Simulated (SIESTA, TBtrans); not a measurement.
# Green-function transport: 5 atomic layers of GaSb(001), Sb-terminated, between Mo(100) leads (relaxed at zero bias, lead layers held)

Which level of theory is enough for the transmission of 5 atomic layers of GaSb(001), Sb-terminated, between Mo(100) leads (relaxed at zero bias, lead layers held)? The current runs along the third cell vector; the first and last atoms are layers of the leads.

Main program and level: SIESTA 5.4.2 and TBtrans 5.4.2; PBE, numerical atomic orbitals (DZP), PseudoDojo norm-conserving files converted to PSML; other levels are named step by step, in the first sound run; inputs show where later runs differ.

## 1. Set-up

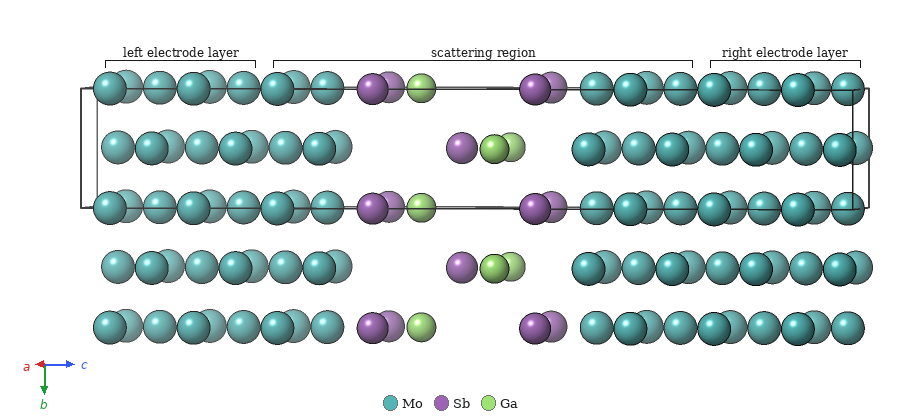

The cell as given, from the side, with the c axis across the page (molybdenum teal, antimony purple, gallium green). 1×2×1 cells are drawn. Some periodic images of atoms are drawn too.

The cell holds 31 atoms: 26 Mo, 3 Sb and 2 Ga. Cell: a = 4.469 Å, b = 4.469 Å, c = 29.124 Å, α = 90.0°, β = 90.0°, γ = 90.0°. Regions: left electrode layer, 8 atoms (8 Mo); scattering region, 15 atoms (10 Mo, 3 Sb and 2 Ga); right electrode layer, 8 atoms (8 Mo). The structure's axis is c.

## 2. Relaxing the channel

Contact distances set the coupling to the leads, so they are relaxed before any transport step; the lead layers are held so that they stay copies of the electrode cell.

File RELAX.fdf:

```
SystemLabel RELAX
NumberOfAtoms 31
NumberOfSpecies 3
%block ChemicalSpeciesLabel
  1 42 Mo
  2 51 Sb
  3 31 Ga
%endblock ChemicalSpeciesLabel
LatticeConstant 1.0 Ang
%block LatticeVectors
  4.468915 0.000000 0.000000
  0.000000 4.468915 0.000000
  0.000000 0.000000 29.123510
%endblock LatticeVectors
AtomicCoordinatesFormat Ang
%block AtomicCoordinatesAndAtomicSpecies
  0.000000 0.000000 0.790000 1
  2.234457 2.234457 0.790000 1
  2.234457 0.000000 2.370000 1
  0.000000 2.234457 2.370000 1
  0.000000 0.000000 3.950000 1
  2.234457 2.234457 3.950000 1
  2.234457 0.000000 5.530000 1
  0.000000 2.234457 5.530000 1
  0.000000 0.000000 7.110000 1
  2.234457 2.234457 7.110000 1
  2.234457 0.000000 8.690000 1
  0.000000 2.234457 8.690000 1
  0.000000 0.000000 10.706755 2
  2.234457 0.000000 12.239255 3
  2.234457 2.234457 13.771755 2
  0.000000 2.234457 15.304255 3
  0.000000 0.000000 16.836755 2
  2.234457 0.000000 18.853510 1
  0.000000 2.234457 18.853510 1
  0.000000 0.000000 20.433510 1
  2.234457 2.234457 20.433510 1
  2.234457 0.000000 22.013510 1
  0.000000 2.234457 22.013510 1
  0.000000 0.000000 23.593510 1
  2.234457 2.234457 23.593510 1
  2.234457 0.000000 25.173510 1
  0.000000 2.234457 25.173510 1
  0.000000 0.000000 26.753510 1
  2.234457 2.234457 26.753510 1
  2.234457 0.000000 28.333510 1
  0.000000 2.234457 28.333510 1
%endblock AtomicCoordinatesAndAtomicSpecies
XC.Functional GGA
XC.Authors PBE
PAO.BasisSize DZP
PAO.EnergyShift 0.01 Ry
PAO.SplitNorm 0.15
Mesh.Cutoff 200 Ry
ElectronicTemperature 1200 K
Spin non-polarized
MaxSCFIterations 100
SCF.MustConverge false
SCF.DM.Tolerance 0.001
SCF.H.Tolerance 0.01 eV
SCF.Mixer.Method Pulay
SCF.Mixer.Weight 0.1
SCF.Mixer.History 8
WriteMullikenPop 1
%block kgrid.MonkhorstPack
  3 0 0 0.0
  0 3 0 0.0
  0 0 1 0.0
%endblock kgrid.MonkhorstPack
MD.TypeOfRun Broyden
MD.Steps 14
MD.MaxForceTol 0.1 eV/Ang
MD.MaxDispl 0.15 Ang
Geometry.Must.Converge false
WriteForces true
WriteMDXmol true
%block Geometry.Constraints
  atom [1 -- 8]
  atom [24 -- 31]
%endblock Geometry.Constraints
```

Launch:

```sh
> OMP_NUM_THREADS=1 mpirun -n 4 siesta RELAX.fdf > relax.out
```

The program printed:

```text
[set-up: chosen lines alone; mixer, timer, moment and ruler lines and repeats of a warning are left out throughout]
                           *  WELCOME TO SIESTA  *
reinit: Reading from file RELAX.fdf
reinit: System Label: RELAX
Semicore shell(s) with  8 electrons included in the valence for Mo
Semicore shell(s) with 10 electrons included in the valence for Sb
Semicore shell(s) with 10 electrons included in the valence for Ga
%block PAO.Basis                 # Define Basis set
# WARNING: This information might be incomplete!
Mo                    5                    # Species label, number of l-shells
 n=4   0   1                         # n, l, Nzeta
   2.931
   1.000
 n=5   0   2                         # n, l, Nzeta
   7.780      5.825
   1.000      1.000
 n=4   1   1                         # n, l, Nzeta
   3.346
   1.000
 n=5   1   1                         # n, l, Nzeta
   7.780
   1.000
 n=4   2   2                         # n, l, Nzeta
   5.681      3.889
   1.000      1.000
Sb                    4                    # Species label, number of l-shells
 n=5   0   2                         # n, l, Nzeta
   5.307      3.824
   1.000      1.000
 n=5   1   2                         # n, l, Nzeta
   6.817      4.987
   1.000      1.000
 n=4   2   1                         # n, l, Nzeta
   3.101
   1.000
 n=5   2   1                         # n, l, Nzeta
   6.817
   1.000
Ga                    4                    # Species label, number of l-shells
 n=4   0   2                         # n, l, Nzeta
   5.761      4.135
   1.000      1.000
 n=4   1   2                         # n, l, Nzeta
   7.969      5.866
   1.000      1.000
 n=3   2   1                         # n, l, Nzeta
   3.094
   1.000
 n=4   2   1                         # n, l, Nzeta
   7.969
   1.000
%endblock PAO.Basis
siesta: System type = bulk
initatomlists: Number of atoms, orbitals, and projectors:     31   584   558
redata: Spin configuration                          = none
redata: Mesh Cutoff                                 =   200.0000 Ry
redata: Max. number of SCF Iter                     =      100
Total number of electrons:   435.000000
siesta: k-grid: Number of k-points = 5
  [ 1 -- 8 ]
  [ 24 -- 31 ]
                        Begin Broyden opt. move =      0
Attempting to read DM from file... Failed...
InitMesh: MESH = 40 x 40 x 250 = 400000
InitMesh: Mesh cutoff (required, used) =   200.000   203.655 Ry
[...]
iscf     Eharris(eV)        E_KS(eV)     FreeEng(eV)     dDmax    Ef(eV) dHmax(eV)
   scf:    1   -60837.763536   -61162.335588   -61162.921782  0.850817 -2.234667 48.210895
   scf:    2   -29398.322095   -51109.969226   -51110.955910  1.649478 -3.331995550.458645
   scf:    3   -59446.584502   -61161.477833   -61162.038699  1.779559 -2.741621 57.893408
   scf:    4   -61272.908610   -61237.974905   -61238.518749  0.192151 -2.705006 26.840939
   scf:    5   -61270.378622   -61257.230857   -61257.815513  0.084964 -2.778282 17.200255
   scf:    6   -61195.426630   -61252.419790   -61253.291001  0.287273 -3.257685 26.847471
   scf:    7   -61255.175560   -61257.431413   -61258.293809  0.039473 -3.330584 22.997794
   scf:    8   -61282.385191   -61275.757907   -61276.598317  0.076962 -3.465982  6.889548
   scf:    9   -61275.023621   -61277.077230   -61277.891791  0.039566 -3.476188  3.712242
   scf:   10   -61276.564230   -61277.297832   -61278.134856  0.016205 -3.489784  2.516135
   scf:   11   -61277.470129   -61277.464189   -61278.296272  0.009472 -3.498978  0.671378
   scf:   12   -61277.465662   -61277.469581   -61278.304097  0.003541 -3.508807  0.721724
[... 103 or more further cycles, with the geometry moves between them ...]
   scf:    1   -61268.087465   -61275.277880   -61276.065813  0.049917 -3.479155  9.712931
   scf:    2    66321.505297   -18854.090856   -18854.834156  1.992606 -6.132079**********
   scf:    3   -60801.357212   -61256.877029   -61257.720535  1.987824 -3.565190 27.213158
   scf:    4   -61253.398648   -61272.276043   -61273.056212  0.089878 -3.537396 12.839862
   scf:    5   -61278.937154   -61278.059710   -61278.869187  0.037789 -3.524772  2.151407
   scf:    6   -61278.194553   -61278.200362   -61279.014737  0.011306 -3.523735  1.389424
   scf:    7   -61278.254004   -61278.246597   -61279.063507  0.004603 -3.523867  0.514054
   scf:    8   -61278.250568   -61278.254361   -61279.072958  0.002504 -3.524176  0.098252
   scf:    9   -61278.254516   -61278.254545   -61279.073155  0.000582 -3.524117  0.080215
   scf:   10   -61278.255049   -61278.254854   -61279.073386  0.000299 -3.524063  0.026785
   scf:   11   -61278.254940   -61278.254911   -61279.073434  0.000214 -3.524017  0.010993
   scf:   12   -61278.254984   -61278.254950   -61279.073442  0.000093 -3.524017  0.004378
SCF Convergence by DM+H criterion
max |DM_out - DM_in|         :     0.0000926525
max |H_out - H_in|      (eV) :     0.0043780498
SCF cycle converged after 12 iterations
[...]
siesta: E_KS(eV) =           -61278.2549
[...]
Max    0.069024    constrained
[...]
outcoor: Relaxed atomic coordinates (Ang):
[...]
siesta: Final energy (eV):
siesta:  Band Struct. =  -11920.313973
siesta:       Kinetic =   23425.491549
siesta:       Hartree =   46956.976781
siesta:         Edftu =       0.000000
siesta:       Eso     =       0.000000
siesta:    Ext. field =       0.000000
siesta:         Exch. =   -9547.514416
siesta:         Corr. =    -725.653971
siesta:     Bulk bias =       0.000000
siesta:   Exch.-corr. =  -10273.168387
siesta:  Ion-electron = -119844.872970
siesta:       Ion-ion =   -1542.681923
siesta:       Ekinion =       0.000000
siesta: D3 dispersion =       0.000000
siesta:         Total =  -61278.254950
siesta:         Fermi =      -3.524017
siesta: Atomic forces (eV/Ang):
siesta:      1   -0.000006   -0.000006   -0.015392
siesta:      2    0.000005    0.000005    0.028107
siesta:      3    0.000005   -0.000006   -0.110465
siesta:      4   -0.000006    0.000005   -0.194781
siesta:      5   -0.000006   -0.000006    0.439348
siesta:      6    0.000004    0.000004    0.394199
siesta:      7    0.000002   -0.000006   -0.457140
siesta:      8   -0.000006    0.000003   -0.371569
siesta:      9    0.000000   -0.000001    0.003982
siesta:     10    0.000001    0.000001    0.002976
siesta:     11   -0.000001   -0.000001   -0.002947
siesta:     12   -0.000001   -0.000000    0.027744
siesta:     13   -0.000001   -0.000001    0.041549
siesta:     14    0.000001   -0.000000    0.030847
siesta:     15    0.000000   -0.000001   -0.000853
siesta:     16   -0.000000    0.000001   -0.025073
siesta:     17    0.000000    0.000001   -0.013065
siesta:     18   -0.000000   -0.000000    0.053485
siesta:     19   -0.000001   -0.000001    0.069024
siesta:     20    0.000000   -0.000000    0.029700
siesta:     21   -0.000001   -0.000000    0.030995
siesta:     22   -0.000001    0.000000    0.005381
siesta:     23    0.000000   -0.000000    0.021452
siesta:     24   -0.000005   -0.000005   -0.313047
siesta:     25    0.000004    0.000004   -0.317144
siesta:     26    0.000005   -0.000006    0.375661
siesta:     27   -0.000006    0.000005    0.309081
siesta:     28   -0.000006   -0.000006   -0.038321
siesta:     29    0.000005    0.000005   -0.064306
siesta:     30    0.000005   -0.000006    0.018853
siesta:     31   -0.000006    0.000005    0.037270
siesta: ----------------------------------------
siesta:    Tot   -0.000014   -0.000014   -0.004451
[...]
WARNING: BASIS_ENTHALPY and BASIS_HARRIS_ENTHALPY files are deprecated. They will be removed in future releases.
[...]
Mulliken Atomic Populations:
Atom #   charge [q] valence [e]  Species
     1    -0.001108   14.001108  Mo
     2    -0.004762   14.004762  Mo
     3     0.004518   13.995482  Mo
     4     0.003205   13.996795  Mo
     5     0.001508   13.998492  Mo
     6    -0.012051   14.012051  Mo
     7    -0.011019   14.011019  Mo
     8     0.004440   13.995560  Mo
     9     0.013129   13.986871  Mo
    10    -0.154139   14.154139  Mo
    11     0.032294   13.967706  Mo
    12     0.062473   13.937527  Mo
    13     0.157901   14.842099  Sb
    14    -0.397296   13.397296  Ga
    15     0.596015   14.403985  Sb
    16    -0.395769   13.395769  Ga
    17     0.155857   14.844143  Sb
    18     0.063103   13.936897  Mo
    19     0.030314   13.969686  Mo
    20     0.013978   13.986022  Mo
    21    -0.151485   14.151485  Mo
    22     0.003367   13.996633  Mo
    23    -0.010069   14.010069  Mo
    24     0.001252   13.998748  Mo
    25    -0.011929   14.011929  Mo
    26     0.000644   13.999356  Mo
    27     0.004225   13.995775  Mo
    28     0.001193   13.998807  Mo
    29    -0.002529   14.002529  Mo
    30     0.001265   13.998735  Mo
    31     0.001475   13.998525  Mo
--------------------
 Total     0.000000
[...]
Job completed
Job completed
```

The job ended after 8 min (4 MPI ranks of Arm Neoverse V1, shared host; peak memory 1.2 GiB).

Step by step:

```csv
step,energy less that of the first step (eV)
1,0.0000
2,-0.1695
3,-0.5877
4,-0.6511
5,-0.6835
6,-0.6947
7,-0.7550
8,-0.7558
```

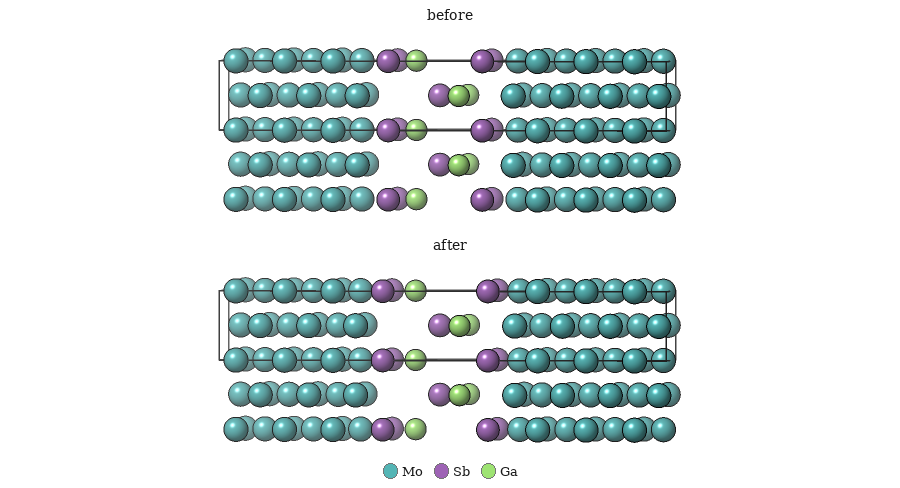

The structure before and after the relaxation, drawn at the same scale.

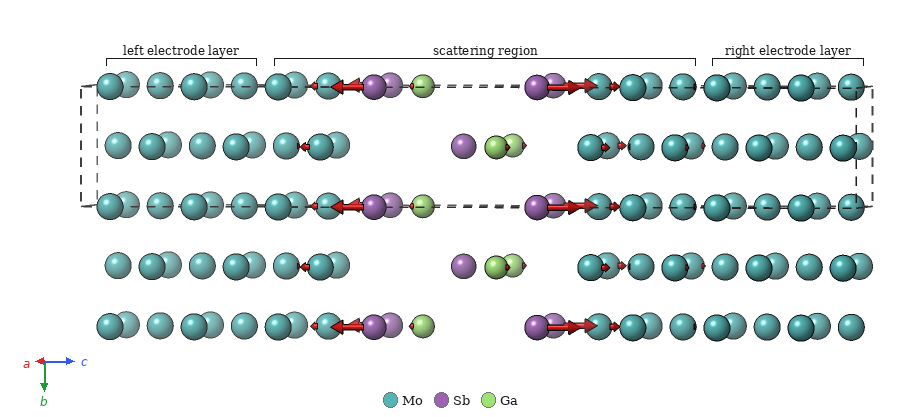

Displacements in the relaxation, exaggerated; the longest in the cell stands for 0.37 Å. 1×2×1 cells are drawn. Some periodic images of atoms are drawn too.

The atoms that moved most (Å):

```csv
atom,dx,dy,dz,length
Sb17,0.000,0.000,0.367,0.367
Sb13,0.000,0.000,-0.360,0.360
Mo18,0.000,0.000,0.116,0.116
Mo12,0.000,0.000,-0.106,0.106
Mo19,0.000,0.000,0.095,0.095
Mo11,0.000,0.000,-0.082,0.082
Ga14,0.000,0.000,-0.051,0.051
Ga16,0.000,0.000,0.051,0.051
```

Final coordinates:

```xyz
31
Lattice="4.4689 0.0000 0.0000 0.0000 4.4689 0.0000 0.0000 0.0000 29.1235" Properties=species:S:1:pos:R:3 pbc="T T T"
Mo    0.0000    0.0000    0.7900
Mo    2.2345    2.2345    0.7900
Mo    2.2345    0.0000    2.3700
Mo    0.0000    2.2345    2.3700
Mo    0.0000    0.0000    3.9500
Mo    2.2345    2.2345    3.9500
Mo    2.2345    0.0000    5.5300
Mo    0.0000    2.2345    5.5300
Mo    0.0000    0.0000    7.1061
Mo    2.2345    2.2345    7.1418
Mo    2.2345    0.0000    8.6079
Mo    0.0000    2.2345    8.5836
Sb    0.0000    0.0000   10.3466
Ga    2.2345    0.0000   12.1881
Sb    2.2345    2.2345   13.7714
Ga    0.0000    2.2345   15.3552
Sb    0.0000    0.0000   17.2037
Mo    2.2345    0.0000   18.9690
Mo    0.0000    2.2345   18.9488
Mo    0.0000    0.0000   20.4465
Mo    2.2345    2.2345   20.4093
Mo    2.2345    0.0000   22.0471
Mo    0.0000    2.2345   22.0548
Mo    0.0000    0.0000   23.5935
Mo    2.2345    2.2345   23.5935
Mo    2.2345    0.0000   25.1735
Mo    0.0000    2.2345   25.1735
Mo    0.0000    0.0000   26.7535
Mo    2.2345    2.2345   26.7535
Mo    2.2345    0.0000   28.3335
Mo    0.0000    2.2345   28.3335
```

This step gave:

```
free energy                            : -61279.0734 eV
Fermi energy                           : -3.524 eV
orbitals                               : 584
largest force component on a free atom : 0.06902 eV/Å
geometry steps                         : 9
```

The path lists 8 of the run's 9 geometries; the energy of the last one is missing from the table. From the first geometry to the last the energy changes by -0.761 eV.

(Continued in part 2 of 3.)

[Logs are printed without paths, hosts, clocks, repeated set-up lines and the standing remarks that a program may print on its own settings, such as how far it seeks lower states.]

[Hosts, paths, dates, database ids (printed as entryN), source tags and the programs' standing remarks are cut or masked in the printed files.]

[The hand estimate by Mott's formula is printed only where it lies within 25 % of the full integral.]
